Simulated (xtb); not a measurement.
## Geometry relaxation, with input and output: CH5FNOSc (part 4 of 5)

The same run, continued: CH5FNOSc; GFN1-xTB (xtb 6.7.1). The run did not end well. The geometry comes from this level: GFN2-xTB. The run did not end well; see the last part.

Geometry of the input (Å):
```
C  -1.1256  0.3402  1.8882
O  -0.3900  0.2961  0.6992
Sc 0.5612  0.3655  -0.8279
N  1.1400  -1.0820  -2.0664
F  1.0904  2.0024  -1.3494
H  -1.2096  1.3772  2.2454
H  -0.6317  -0.2615  2.6645
H  -2.1366  -0.0602  1.7265
H  1.6800  -0.8837  -2.9122
H  1.0218  -2.0940  -2.0678
```

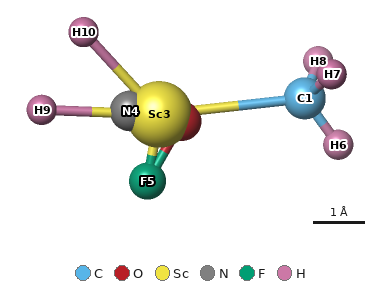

Fig. 1: The geometry at step 8 of the log (ball-and-stick view, seen at a tilt; atoms are numbered from 1 in the order of the input).

## What the program printed, continued
```
........................................................................
.............................. CYCLE   15 ..............................
........................................................................

 iter      E             dE          RMSdq      gap      omega  full diag
   1   -225.8443439 -0.225844E+03  0.327E+00    2.47       0.0  T
   2   -225.9049759 -0.606320E-01  0.173E+00    2.63       1.0  T
   3   -225.9129263 -0.795041E-02  0.833E-01    2.53       1.0  T
   4   -225.9133824 -0.456051E-03  0.243E-01    2.44       1.0  T
   5   -225.9134515 -0.691696E-04  0.555E-02    2.44       1.0  T
   6   -225.9134900 -0.385072E-04  0.445E-03    2.45       7.1  T
   7   -225.9134903 -0.202970E-06  0.312E-03    2.45      10.1  T
   8   -225.9134903 -0.135316E-07  0.232E-04    2.45     136.3  T
   9   -225.9134903 -0.380936E-09  0.503E-05    2.45     628.1  T
  10   -225.9134903 -0.148646E-10  0.102E-05    2.45    3106.7  T
     SCC iter.                  ...        0 min,  0.002 sec
     gradient                   ...        0 min,  0.004 sec
 * total energy  :  -204.1409778 Eh     change        0.1173829E+00 Eh
   gradient norm :    75.5532626 Eh/α   predicted    -0.5835882E+02 (*******%)
   displ. norm   :     0.9548967 α      lambda       -0.6582223E+02
   maximum displ.:     0.4154539 α      in ANC's #19, #10, #16, ...

........................................................................
.............................. CYCLE   16 ..............................
........................................................................

 iter      E             dE          RMSdq      gap      omega  full diag
   1   -306.5893609 -0.306589E+03  0.118E+01    0.79       0.0  T
   2   -306.1964289  0.392932E+00  0.798E+00    1.10       1.0  T
   3   -308.4407367 -0.224431E+01  0.496E+00    0.43       1.0  T
   4   -308.4512647 -0.105279E-01  0.252E+00    0.53       1.0  T
   5   -308.6263645 -0.175100E+00  0.699E-01    1.14       1.0  T
   6   -308.6382310 -0.118666E-01  0.403E-01    1.19       1.0  T
   7   -308.6396595 -0.142845E-02  0.195E-01    1.15       1.0  T
   8   -308.6402436 -0.584091E-03  0.385E-02    1.12       1.0  T
   9   -308.6402465 -0.292867E-05  0.763E-03    1.11       4.1  T
  10   -308.6402468 -0.312436E-06  0.958E-04    1.11      33.0  T
  11   -308.6402468 -0.725197E-08  0.270E-04    1.11     117.0  T
  12   -308.6402468 -0.161805E-08  0.137E-04    1.11     230.8  T
  13   -308.6402468 -0.118405E-09  0.270E-05    1.11    1169.3  T
     SCC iter.                  ...        0 min,  0.003 sec
     gradient                   ...        0 min,  0.004 sec
================
 final structure:
================
10
 xtb: 6.7.1
C           -1.12560000000000        0.34023000000000        1.88822000000000
O           -0.38998000000000        0.29612000000000        0.69916000000000
Sc           0.56116000000000        0.36552000000000       -0.82793000000000
N            1.14003000000000       -1.08196000000000       -2.06639000000000
F            1.09038000000000        2.00240000000000       -1.34940000000000
H           -1.20959000000000        1.37716000000000        2.24535000000000
H           -0.63165000000000       -0.26154000000000        2.66453000000000
H           -2.13661000000000       -0.06017000000000        1.72648000000000
H            1.68002000000000       -0.88373000000000       -2.91218000000000
H            1.02185000000000       -2.09403000000000       -2.06785000000000

 Bond Distances (Angstroems)
 ---------------------------
C1-O2=1.3989         C1-H6=1.0999         C1-H7=1.0994         C1-H8=1.0994         O2-C1=1.3989         O2-Sc3=1.8004
Sc3-O2=1.8004        Sc3-N4=1.9910        Sc3-F5=1.7976        N4-Sc3=1.9910        N4-H9=1.0229         N4-H10=1.0189
F5-Sc3=1.7976        H6-C1=1.0999         H7-C1=1.0994         H8-C1=1.0994         H9-N4=1.0229         H10-N4=1.0189
 C  H  Rav=1.0996 sigma=0.0002  Rmin=1.0994  Rmax=1.0999     3
 N  H  Rav=1.0209 sigma=0.0020  Rmin=1.0189  Rmax=1.0229     2
 O  C  Rav=1.3989 sigma=0.0000  Rmin=1.3989  Rmax=1.3989     1
 Sc N  Rav=1.9910 sigma=0.0000  Rmin=1.9910  Rmax=1.9910     1
 Sc O  Rav=1.8004 sigma=0.0000  Rmin=1.8004  Rmax=1.8004     1
 Sc F  Rav=1.7976 sigma=0.0000  Rmin=1.7976  Rmax=1.7976     1

 selected bond angles (degree)
 --------------------
H6-C1-O2=110.23                H7-C1-O2=110.28                H7-C1-H6=108.73                H8-C1-O2=110.31
H8-C1-H6=108.72                H8-C1-H7=108.52                Sc3-O2-C1=175.98               N4-Sc3-O2=130.78
F5-Sc3-O2=115.89               F5-Sc3-N4=113.33               H9-N4-Sc3=121.80               H10-N4-Sc3=133.57
H10-N4-H9=104.63

 selected dihedral angles (degree)
 ---------------------------------
Sc3-O2-C1-H6=355.99           Sc3-O2-C1-H7=235.92           Sc3-O2-C1-H8=116.06           N4-Sc3-O2-C1=183.75
F5-Sc3-O2-C1=  3.69           H9-N4-Sc3-O2=179.60           H9-N4-Sc3-F5=359.66           H10-N4-Sc3-O2=359.31
H10-N4-Sc3-F5=179.37
           -------------------------------------------------
          |                Final Singlepoint                |
           -------------------------------------------------

          ...................................................
          :                      SETUP                      :
          :.................................................:
          :  # basis functions                  36          :
          :  # atomic orbitals                  35          :
          :  # shells                           21          :
          :  # electrons                        30          :
          :  # halogen bonds                     0          :
          :  max. iterations                   250          :
          :  Hamiltonian                  GFN1-xTB          :
          :  restarted?                      false          :
          :  GBSA solvation                  false          :
          :  PC potential                    false          :
          :  electronic temp.          300.0000000     K    :
          :  accuracy                    1.0000000          :
          :  -> integral cutoff          0.2500000E+02      :
          :  -> integral neglect         0.1000000E-07      :
          :  -> SCF convergence          0.1000000E-05 Eh   :
          :  -> wf. convergence          0.2000000E-04 e    :
          :  Broyden damping             0.4000000          :
          :  net charge                          0          :
          :  unpaired electrons                  0          :
          ...................................................

 iter      E             dE          RMSdq      gap      omega  full diag
   1    -96.9007402 -0.969007E+02  0.270E+01    2.40       0.0  T
   2    -85.5431339  0.113576E+02  0.231E+01    6.07       1.0  T
   3   -104.9287990 -0.193857E+02  0.140E+01    1.89       1.0  T
   4   -105.5880547 -0.659256E+00  0.876E+00    1.46       1.0  T
   5   -109.7495683 -0.416151E+01  0.580E+00    1.12       1.0  T
   6   -109.9313807 -0.181812E+00  0.434E+00    0.96       1.0  T
   7   -110.6125992 -0.681219E+00  0.119E+00    1.42       1.0  T
   8   -110.6415733 -0.289741E-01  0.811E-01    1.27       1.0  T
   9   -110.5871540  0.544193E-01  0.140E+00    1.44       1.0  T
  10   -110.6717851 -0.846310E-01  0.895E-02    1.32       1.0  T
  11   -110.6711384  0.646653E-03  0.121E-01    1.31       1.0  T
  12   -110.6718844 -0.746021E-03  0.173E-02    1.32       1.8  T
  13   -110.6717558  0.128650E-03  0.510E-02    1.31       1.0  T
  14   -110.6718913 -0.135473E-03  0.148E-03    1.32      21.3  T
  15   -110.6718910  0.258079E-06  0.258E-03    1.32      12.2  T
  16   -110.6718914 -0.350309E-06  0.232E-04    1.32     136.3  T
  17   -110.6718914 -0.272642E-08  0.325E-05    1.32     973.9  T
  18   -110.6718914  0.191079E-09  0.653E-05    1.32     484.4  T

   *** convergence criteria satisfied after 18 iterations ***

         #    Occupation            Energy/Eh            Energy/eV
      -------------------------------------------------------------
         1        2.0000          -23.9846596            -652.6558
       ...           ...                  ...                  ...
         9        2.0000          -20.8561900            -567.5258
        10        2.0000           -1.4896579             -40.5357
        11        2.0000           -1.4186769             -38.6042
        12        2.0000           -1.3702175             -37.2855
        13        2.0000           -1.3254050             -36.0661
        14        2.0000           -1.3184643             -35.8772
        15        2.0000           -1.2950289             -35.2395 (HOMO)
        16                         -1.2466504             -33.9231 (LUMO)
        17                         -1.2037726             -32.7563
        18                         -1.1222513             -30.5380
        19                         -1.0513017             -28.6074
        20                         -0.9982786             -27.1645
       ...                                ...                  ...
        35                          2.6367136              71.7486
      -------------------------------------------------------------
                  HL-Gap            0.0483784 Eh            1.3164 eV
             Fermi-level           -1.2708397 Eh          -34.5813 eV

 SCC (total)                   0 d,  0 h,  0 min,  0.010 sec
 SCC setup                      ...        0 min,  0.000 sec (  0.955%)
 Dispersion                     ...        0 min,  0.000 sec (  0.326%)
 classical contributions        ...        0 min,  0.000 sec (  0.125%)
 integral evaluation            ...        0 min,  0.002 sec ( 21.124%)
 iterations                     ...        0 min,  0.004 sec ( 36.542%)
 molecular gradient             ...        0 min,  0.004 sec ( 39.600%)
 printout                       ...        0 min,  0.000 sec (  1.210%)

         :::::::::::::::::::::::::::::::::::::::::::::::::::::
         ::                     SUMMARY                     ::
         :::::::::::::::::::::::::::::::::::::::::::::::::::::
         :: total energy            -110.568828865736 Eh    ::
         :: gradient norm             10.921529112196 Eh/a0 ::
         :: HOMO-LUMO gap              1.316443991606 eV    ::
         ::.................................................::
         :: SCC energy              -110.671891359836 Eh    ::
         :: -> electrostatic        -101.319738025287 Eh    ::
         :: repulsion energy           0.105455671422 Eh    ::
         :: dispersion energy         -0.002393177322 Eh    ::
         :: halogen bond corr.         0.000000000000 Eh    ::
         :: add. restraining           0.000000000000 Eh    ::
         :: total charge              -0.000000000000 e     ::
         :::::::::::::::::::::::::::::::::::::::::::::::::::::

last geometry written to: xtblast.xyz

########################################################################
[ERROR] Program stopped due to fatal error
-5- Geometry optimization failed
-4- xtb_geoopt: Trying to recover from failed geometry optimization
-3- xtb_geoopt: Geometry optimization did not converge
-2- optimizer_ancopt: Could not relax/optimize structure
-1- optimizer_relax: |grad| > 500, something is totally wrong!
########################################################################
```

## Standard error
```
ERROR STOP
Error termination. Backtrace:
abnormal termination of xtb
```

## Trajectory as extended XYZ (Å, eV, eV/Å), 16 frames, from step=0 to step=15
```
10
Properties=species:S:1:pos:R:3 step=0 energy=-3008.73111
C    -1.1256    0.3402    1.8882
O    -0.3900    0.2961    0.6992
Sc    0.5612    0.3655   -0.8279
N     1.1400   -1.0820   -2.0664
F     1.0904    2.0024   -1.3494
H    -1.2096    1.3772    2.2454
H    -0.6317   -0.2615    2.6645
H    -2.1366   -0.0602    1.7265
H     1.6800   -0.8837   -2.9122
H     1.0218   -2.0940   -2.0678
10
Properties=species:S:1:pos:R:3 step=1 energy=-3386.74262
C    -1.1050    0.3419    1.8555
O    -0.2198    0.3150    0.4276
Sc    0.5172    0.2081   -0.7903
N     1.0503   -0.8608   -1.8751
F     1.0388    1.8414   -1.2989
H    -1.2008    1.3862    2.2331
H    -0.6213   -0.2652    2.6591
H    -2.1369   -0.0624    1.7143
H     1.6728   -0.8310   -2.8898
H     1.0047   -2.0731   -2.0355
10
Properties=species:S:1:pos:R:3 step=2 energy=-3958.99024
C    -1.0914    0.3438    1.8341
O    -0.0437    0.3110    0.1413
Sc    0.4613    0.0329   -0.7359
N     0.9519   -0.6333   -1.6686
F     1.0089    1.7454   -1.2703
H    -1.1947    1.3892    2.2240
H    -0.6148   -0.2673    2.6530
H    -2.1346   -0.0639    1.7054
H     1.6663   -0.7992   -2.8729
H     0.9908   -2.0587   -2.0099
10
Properties=species:S:1:pos:R:3 step=3 energy=-4545.59912
C    -1.0774    0.3415    1.8109
O     0.1292    0.2634   -0.1492
Sc    0.4209   -0.1159   -0.7008
N     0.8337   -0.4127   -1.4314
F     0.9887    1.6787   -1.2516
H    -1.1884    1.3905    2.2140
H    -0.6080   -0.2688    2.6438
H    -2.1297   -0.0651    1.6952
H     1.6582   -0.7697   -2.8540
H     0.9727   -2.0419   -1.9768
10
Properties=species:S:1:pos:R:3 step=4 energy=-3080.17907
C    -1.0675    0.3322    1.7928
O     0.1877    0.0915   -0.2802
Sc    0.5600   -0.0332   -0.9092
N     0.6431   -0.3197   -1.1031
F     0.9798    1.6610   -1.2404
H    -1.1870    1.3838    2.2102
H    -0.6040   -0.2771    2.6365
H    -2.1267   -0.0734    1.6876
H     1.6523   -0.7435   -2.8387
H     0.9623   -2.0215   -1.9556
10
Properties=species:S:1:pos:R:3 step=5 energy=-4330.82800
C    -1.0655    0.3303    1.7893
O     0.2134    0.0739   -0.3255
Sc    0.5057    0.1206   -0.7895
N     0.6745   -0.4531   -1.1815
F     0.9770    1.6538   -1.2372
H    -1.1867    1.3824    2.2094
H    -0.6033   -0.2789    2.6350
H    -2.1261   -0.0751    1.6861
H     1.6508   -0.7370   -2.8350
H     0.9601   -2.0168   -1.9511
10
Properties=species:S:1:pos:R:3 step=6 energy=-4298.88969
C    -1.0592    0.3303    1.7793
O     0.0462    0.2538   -0.0172
Sc    0.5551    0.0557   -0.8844
N     0.8167   -0.5141   -1.4243
F     0.9528    1.5700   -1.2144
H    -1.1838    1.3823    2.2047
H    -0.6004   -0.2797    2.6308
H    -2.1237   -0.0759    1.6814
H     1.6436   -0.7165   -2.8190
H     0.9529   -2.0061   -1.9369
10
Properties=species:S:1:pos:R:3 step=7 energy=-4562.48948
C    -1.0346    0.3349    1.7407
O     0.1498    0.3745   -0.1611
Sc    0.4685   -0.1001   -0.7735
N     0.8636   -0.3475   -1.4674
F     0.8850    1.3355   -1.1539
H    -1.1730    1.3886    2.1886
H    -0.5914   -0.2756    2.6187
H    -2.1161   -0.0716    1.6683
H     1.6238   -0.6603   -2.7763
H     0.9244   -1.9785   -1.8841
10
Properties=species:S:1:pos:R:3 step=8 energy=-5802.35358
C    -1.0238    0.3343    1.7231
O     0.2835    0.2210   -0.4086
Sc    0.4790   -0.0155   -0.7742
N     0.7512   -0.2160   -1.2577
F     0.8589    1.2354   -1.1322
H    -1.1669    1.3926    2.1795
H    -0.5861   -0.2737    2.6122
H    -2.1122   -0.0695    1.6607
H     1.6120   -0.6370   -2.7528
H     0.9044   -1.9717   -1.8501
10
Properties=species:S:1:pos:R:3 step=9 energy=-3440.37637
C    -1.0227    0.3201    1.7180
O     0.2099    0.1865   -0.2971
Sc    0.6754    0.1053   -1.0687
N     0.6360   -0.2773   -1.0824
F     0.8478    1.2276   -1.1144
H    -1.1722    1.3770    2.1845
H    -0.5868   -0.2897    2.6097
H    -2.1132   -0.0855    1.6586
H     1.6149   -0.6102   -2.7511
H     0.9109   -1.9539   -1.8571
10
Properties=species:S:1:pos:R:3 step=10 energy=-4531.38533
C    -1.0270    0.2990    1.7198
O     0.1709    0.2253   -0.2279
Sc    0.7823    0.4033   -1.1808
N     0.5833   -0.5306   -1.0476
F     0.8311    1.1719   -1.0968
H    -1.1810    1.3521    2.1932
H    -0.5881   -0.3151    2.6064
H    -2.1151   -0.1108    1.6559
H     1.6206   -0.5681   -2.7502
H     0.9233   -1.9268   -1.8719
10
Properties=species:S:1:pos:R:3 step=11 energy=-5463.95720
C    -1.0149    0.2874    1.6971
O     0.2225    0.1426   -0.3280
Sc    0.6959    0.4713   -1.0243
N     0.5473   -0.3774   -0.9577
F     0.9175    0.9567   -1.2822
H    -1.1800    1.3430    2.1888
H    -0.5844   -0.3270    2.5992
H    -2.1133   -0.1224    1.6476
H     1.5932   -0.4861   -2.6874
H     0.9161   -1.8881   -1.8531
10
Properties=species:S:1:pos:R:3 step=12 energy=-3713.12736
C    -1.0082    0.2925    1.6869
O     0.3142    0.1633   -0.4721
Sc    0.4972    0.3645   -0.7205
N     0.6008   -0.2347   -1.0161
F     0.9742    0.8352   -1.4011
H    -1.1773    1.3452    2.1846
H    -0.5818   -0.3250    2.5957
H    -2.1112   -0.1204    1.6438
H     1.5802   -0.4502   -2.6587
H     0.9119   -1.8703   -1.8427
10
Properties=species:S:1:pos:R:3 step=13 energy=-5558.15315
C    -1.0049    0.2985    1.6835
O     0.2136    0.1376   -0.3166
Sc    0.6019    0.4319   -0.8744
N     0.6278   -0.2505   -1.0630
F     0.9449    0.7866   -1.3644
H    -1.1738    1.3521    2.1809
H    -0.5804   -0.3183    2.5956
H    -2.1099   -0.1137    1.6434
H     1.5742   -0.4512   -2.6501
H     0.9066   -1.8729   -1.8349
10
Properties=species:S:1:pos:R:3 step=14 energy=-5554.95899
C    -1.0021    0.3019    1.6803
O     0.1968    0.3300   -0.2335
Sc    0.6109    0.2008   -0.9808
N     0.7059   -0.4311   -1.2195
F     0.8801    0.9768   -1.2041
H    -1.1701    1.3570    2.1765
H    -0.5784   -0.3143    2.5944
H    -2.1086   -0.1096    1.6418
H     1.5637   -0.4378   -2.6303
H     0.9018   -1.8736   -1.8248
10
Properties=species:S:1:pos:R:3 step=15 energy=-5245.32571
C    -0.9938    0.3145    1.6666
O     0.2678    0.3619   -0.3802
Sc    0.7395    0.1465   -1.0649
N     0.6591   -0.1829   -1.1457
F     0.7293    0.6805   -1.0682
H    -1.1631    1.3736    2.1658
H    -0.5761   -0.2992    2.5922
H    -2.1072   -0.0944    1.6387
H     1.5528   -0.4282   -2.6051
H     0.8917   -1.8723   -1.7992
```

Time and hardware: the xtb run behind this (10 atoms in its input) lasted 0.32 s of wall time on one thread of Intel Xeon at 2.7 GHz. Command: `xtb geom.xyz -o vtight --gfn 1 > geom.out 2> xtb.err`. The host was shared with other jobs, which can slow a run.
